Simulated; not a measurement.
# One crystal, many levels of theory: Te2Pt (1T monolayer), part 2 of 2

What gap does each level of theory give for Te2Pt (1T monolayer), and in what time?

Density functionals, hybrids and G0W0, plane waves, PAW. Known limits of the many-body steps: finite bands, screening cutoff and k mesh; no spin-orbit coupling in G0W0; no spin polarisation; screening cutoff under 40 eV in some runs.

So far. Step 5 (PBE0 on the 3×3×1 mesh): Over mesh and listed points the gap is 1.710 eV, from k = Γ to k = (0.200, 0.000, 0.000). The least direct gap found is 1.807 eV, at k = (0.200, 0.000, 0.000). On the 3×3×1 mesh alone the same run gives 2.228 eV, so that mesh misses an edge of PBE0: 2.228 − 1.710 = +0.518 eV. PBE0 against HSE06: 1.710 − 1.204 = +0.506 eV, with the same mesh, files and cutoff, and both edges at the same k points.

In doubt: masses and optical values from hybrid runs of this build are listed as unsure (step 7), which bears on the screening that GW takes from such a start.

### Step 7. G0W0@HSE06, 6×6×1 mesh, 363 empty bands, screening to 54 eV, PAW set soft_1 files

This step: G0W0 on HSE06, plane waves, PAW; PAW set soft_1.

input.yaml reads:

```yaml
crystal:
  lattice:
    - [4.0267128038, 0.0, 0.0]
    - [-2.0133564019, 3.4872355818, 0.0]
    - [0.0, 0.0, 28.7]
  atoms:
    - { symbol: Pt, position: [0.0, 0.0, 0.5] }
    - { symbol: Te, position: [0.3333333333, 0.6666666667, 0.5483232634] }
    - { symbol: Te, position: [0.6666666667, 0.3333333333, 0.4516767366] }
  periodic: [true, true, false]
kpoints:
  mp_grid: { grid: [6, 6, 1] }
hamiltonian:
  xc: hse06
  pseudopotentials: { kind: paw, paw: { folder: soft_1 } }
scf:
  occupations: { method: fixed }
gw:
  n_empty_bands: 363
  ecut_chi: 54.0
  qp_bands: [v2, c2]
  qp_kpoints: band_edges
  screening: { model: contour_deformation }
```

On the command line:

```
$ dft run input.yaml --threads 4 --pin off --max-ram 17510MiB --backend cpu --events-out ev --progress --plain --runs-dir out
```

Numbers of over 12 decimals in the logs are rounded to 6 here.

What it wrote:

```text
[...]
Crystal: 3 atoms, lattice volume = 403.008 Å³
Basis set: ecut = 420 eV, 7907 PW (Γ)
Bands: 30, of which v1, the nominal top of the filled ones, is band 25 counted from 1 (24 counted from 0)
Symmetry: 12 space group operations
[...]
k-points: 7 of 36
[...]
SCF iter   6: F=-26485.899375 eV  HF=-26485.899432 eV  |F-HF|=5.70e-5  |Δ(HF+E_count)|=   8.40e-5  Δρ=1.52e-4  dr2=8.01e-5  ethr=1.71e-6  ⟨swp⟩=3.7  Hψ=615  notcnv=0
[...]
1    26     -3.7345   -14.6792    -2.3202   -17.5525  0.7397    -3.1686    -3.1814  root
     1    27     -2.5817   -14.7453    -2.7800   -18.0678  0.7040    -2.0266    -2.0392  root
[...]
6    24     -7.2492   -22.2326     2.7646   -19.8225  0.6924    -6.9011    -6.8947  root
     6    25     -7.2492   -22.2326     2.7646   -19.8225  0.6924    -6.9011    -6.8947  root
     6    26     -3.5833   -13.8160    -2.6287   -16.9411  0.7297    -3.0758    -3.0869  root
     6    27     -3.5833   -13.8160    -2.6287   -16.9411  0.7297    -3.0758    -3.0869  root
[key lines of the parts left out:]
Free energy (F): -26497.007651 eV
Fermi energy:    -5.135719 eV
```

Wall time 8.4 min (4 threads of Arm Neoverse V1, shared host); peak memory 11 GiB.

Numbers from this step:

```yaml
bands_summed: 388
plane_waves_in_the_screening_matrix: 389
g0w0_gap_over_the_corrected_points: 1.863 eV
k_of_the_valence_top: 0, 0, 0
k_of_the_conduction_bottom: 0, 0.1667, 0
starting_gap_on_the_mesh: 1.401 eV
z_at_the_valence_top: 0.7393
z_at_the_conduction_bottom: 0.7397
least_direct_g0w0_gap_over_the_corrected_points: 2.209 eV
```

Over 6 of 7 irreducible mesh points the G0W0 gap is 1.863 eV, from k = Γ to k = (0.000, 0.167, 0.000). The HSE06 gap of this run on the mesh is 1.401 eV. The two states that bound the G0W0 gap lie that far apart at the start, so the correction of the gap is 1.863 − 1.401 = +0.462 eV. G0W0@HSE06 against G0W0@PBE with 388 bands (a further run, in the table below): 1.863 − 1.549 = +0.314 eV, with the same mesh, files and cutoffs, and both edges at the same k points.

### Step 8. The ladder

Each gap is the least one over the points named; times are wall times on shared hosts, not benchmarks. A G0W0 time includes the run's own self-consistent start. Runs with listed points see these and the mesh alone, so an edge that moves elsewhere is missed. Rows marked * are further runs, not shown as steps, whose inputs differ from the G0W0 step on the same start in the columns given; solver thresholds can differ too.

| level | mesh | files, cutoff | bands summed, screening | points | gap (eV) | valence top | conduction bottom | least direct gap (eV) | time |
| --- | --- | --- | --- | --- | --- | --- | --- | --- | --- |
| PBE | 6×6×1 | soft_1 PAW, 420 eV | - | mesh and path | 0.799 | Γ | (0.200, 0.000, 0.000) | 1.021 | 4.2 s |
| PBE+SOC | 6×6×1 | soft_1 PAW, 420 eV | - | mesh and path | 0.417 | Γ | (0.233, 0.233, 0.000) | 0.854 | 52 s |
| HSE06 | 3×3×1 | soft_1 PAW, 420 eV | - | mesh and listed points | 1.204 | Γ | (0.200, 0.000, 0.000) | 1.416 | 56 s |
| PBE0 | 3×3×1 | soft_1 PAW, 420 eV | - | mesh and listed points | 1.710 | Γ | (0.200, 0.000, 0.000) | 1.807 | 62 s |
| G0W0@PBE* | 6×6×1 | soft_1 PAW, 420 eV | 153, 27 eV | 6 of 7 irreducible mesh points | 1.420 | Γ | (0.000, 0.167, 0.000) | 1.760 | 37 s |
| G0W0@PBE* | 6×6×1 | soft_1 PAW, 420 eV | 388, 54 eV | 6 of 7 irreducible mesh points | 1.549 | Γ | (0.000, 0.167, 0.000) | 1.859 | 2.5 min |
| G0W0@PBE | 6×6×1 | soft_1 PAW, 420 eV | 806, 90 eV | 6 of 7 irreducible mesh points | 1.617 | Γ | (0.000, 0.167, 0.000) | 1.911 | 11 min |
| G0W0@PBE* | 3×3×1 | soft_1 PAW, 420 eV | 388, 54 eV | all 3 irreducible mesh points | 1.846 | Γ | (0.333, 0.333, 0.000) | 2.989 | 35 s |
| G0W0@HSE06 | 6×6×1 | soft_1 PAW, 420 eV | 388, 54 eV | 6 of 7 irreducible mesh points | 1.863 | Γ | (0.000, 0.167, 0.000) | 2.209 | 8.4 min |

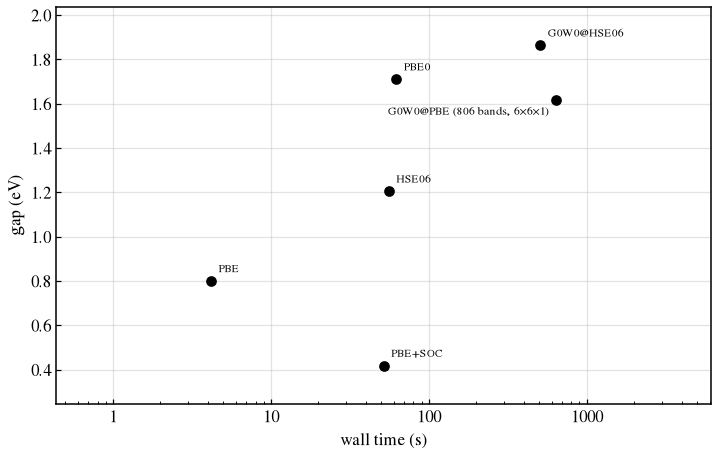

Gap against wall time for the runs shown as steps.

### Step 9. Results

```
PBE, over mesh and path                                          : 0.799 eV
PBE+SOC, over mesh and path                                      : 0.417 eV
HSE06, over mesh and listed points                               : 1.204 eV
PBE0, over mesh and listed points                                : 1.710 eV
G0W0@PBE (806 bands, 6×6×1), over 6 of 7 irreducible mesh points : 1.617 eV
G0W0@HSE06, over 6 of 7 irreducible mesh points                  : 1.863 eV
known limits                                                     : finite bands, screening cutoff and k mesh; no spin-orbit coupling in G0W0; no spin polarisation; screening cutoff under 40 eV in some runs
```

What this shows: The rows run from 0.417 eV (PBE+SOC) to 1.863 eV (G0W0@HSE06). They differ in mesh, bands and screening cutoff of G0W0 and the points over which the gap was sought as well as in level, so only pairs that share these are like for like. PBE0 against HSE06: 1.710 − 1.204 = +0.506 eV, with the same mesh, files and cutoff, and both edges at the same k points. G0W0@HSE06 against G0W0@PBE with 388 bands: 1.863 − 1.549 = +0.314 eV, with the same mesh, files and cutoffs, and both edges at the same k points. G0W0@PBE (806 bands, 6×6×1) moves the gap of its own start on the mesh by 1.617 − 0.996 = +0.621 eV, between the same two levels. Over mesh and path, PBE puts the conduction bottom at k = (0.200, 0.000, 0.000), where no G0W0 correction was computed. The G0W0 gap over the whole zone is therefore not known from this run; at its settings it can only be equal to or under the 1.617 eV found, and no correction is carried over from another point. For the start itself the gap is 0.799 eV over mesh and path and 0.996 eV on the mesh of the G0W0 run. G0W0@HSE06 moves the gap of its own start on the mesh by 1.863 − 1.401 = +0.462 eV, between the same two levels. Over mesh and listed points, HSE06 puts the conduction bottom at k = (0.200, 0.000, 0.000), where no G0W0 correction was computed. The G0W0 gap over the whole zone is therefore not known from this run; at its settings it can only be equal to or under the 1.863 eV found, and no correction is carried over from another point. For the start itself the gap is 1.204 eV over mesh and listed points and 1.401 eV on the mesh of the G0W0 run, in runs that differ in mesh (3×3×1 and 6×6×1). What spin-orbit coupling does to the G0W0 levels was not computed, so no sum with the G0W0 gap is formed. For G0W0@PBE: from 153 bands and 27 eV to 806 bands and 90 eV the gap moves by 1.617 − 1.420 = +0.197 eV (rung by rung 1.420, 1.549, 1.617 eV); bands and screening cutoff rise together, so their parts are not told apart. A line in one over the bands through the two highest rungs gives 1.617 + (1.617 − 1.549) × 388 / (806 − 388) = 1.680 eV, and through the pair below 1.549 + (1.549 − 1.420) × 153 / (388 − 153) = 1.633 eV. The two differ by 0.047 eV, not under the 0.030 eV asked, so the law does not hold well over these rungs and the limit is not known. The other G0W0 rows are shown at one basis each (388 bands), so their distance from the limit is not known here. With the 3×3×1 mesh in place of the 6×6×1 mesh and all else as in the G0W0@PBE row with 388 bands, the gap differs by 1.846 − 1.549 = +0.297 eV, and that of the start by 1.070 − 0.997 = +0.073 eV; an edge lies at another k point, so this need not be the shift of one pair of states. The G0W0 runs are scalar-relativistic. The runs have no spin polarisation, and the cell holds Pt; whether a magnetic state lies lower is not shown here. Where d states form a band edge, one-shot GW is known to depend on its start; the orbital character of the edges was not analysed here. G0W0 is shown with one set of atomic data (soft_1 PAW), so the error from the files is not known here. A screening cutoff under 40 eV is crude: G0W0@PBE with 153 bands at 27 eV. Failed or unusable runs of this series, left out of the table: G0W0@PBE (6×6×1 mesh, soft_1 PAW files, 420 eV, 1435 empty bands) reached its time limit after 25 min.

[Paths, hosts, dates, memory and timing lines, banners, echoed tables and standing remarks are left out of the program output.]

[Logs are printed without paths, hosts, clocks, repeated set-up lines and the standing remarks that a program may print on its own settings, such as how far it seeks lower states.]

[Runs of the session that timed out or met a known fault of the program may be left out.]

[Cells called generated may have been cut or substituted from an entry of the Crystallography Open Database or the Materials Project.]

[Hosts, paths, dates, database ids (printed as entryN), source tags and the programs' standing remarks are cut or masked in the printed files.]
